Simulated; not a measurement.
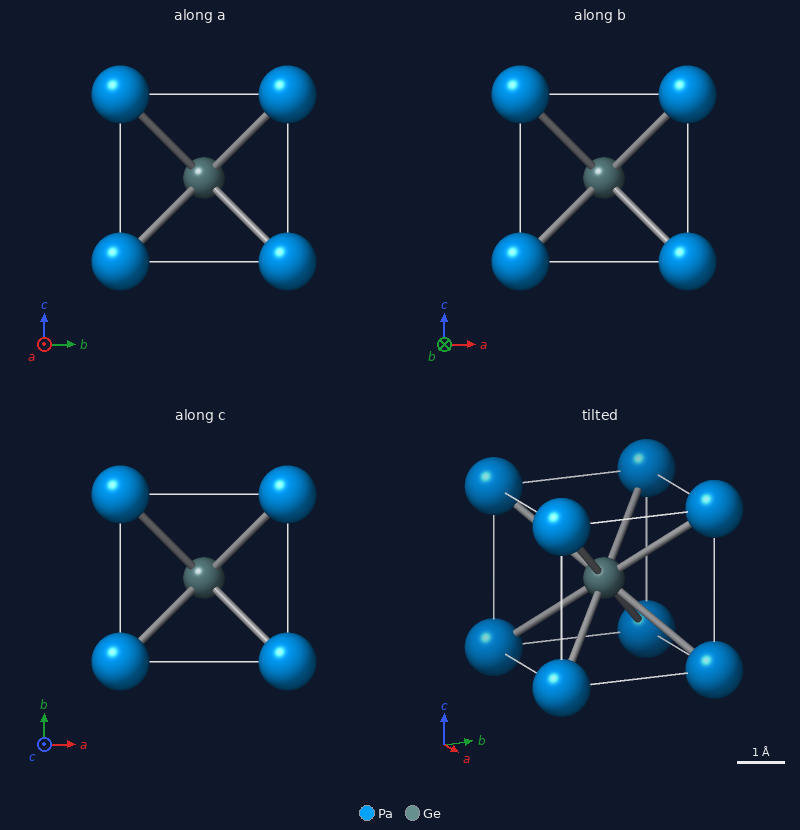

Ball-and-stick drawing of the structure, looking along the a axis, along the b axis, along the c axis and slightly off an axis. The lines enclose the conventional unit cell; boundary atoms appear with their images.

Lattice parameters: a = 3.623 Å, b = 3.623 Å, c = 3.623 Å, α = 90.00°, β = 90.00°, γ = 90.00°. Put a along x and b in the xy plane.

### Transcribe the picture into a POSCAR file.

```
Pa Ge
1.0
     3.623    0.000    0.000
     0.000    3.623    0.000
     0.000    0.000    3.623
Pa Ge
1 1
Direct
  0.0000 0.0000 0.0000
  0.5000 0.5000 0.5000
```

The structure comes from a structure type filled with these elements by a generator (whether the compound takes this form wasn't checked). Earlier steps of the study may have refined or changed the cell and positions. A calculation with the program used it as input.

At this level of theory the cell isn't at rest (stretched, at -11 GPa), so its distances can differ from those at equilibrium, the more so the softer the solid.

Time and hardware: the PBEsol single point behind this (2 atoms in its input) took 1.4 s on 4 threads of Intel Xeon 6975P-C (Granite Rapids). Command: `dft run input.yaml --threads 4 --pin off --max-ram 4096MiB --backend cpu --events-out ev --progress --plain --runs-dir out`. The host was shared, so the time is rough. The program was a development build.
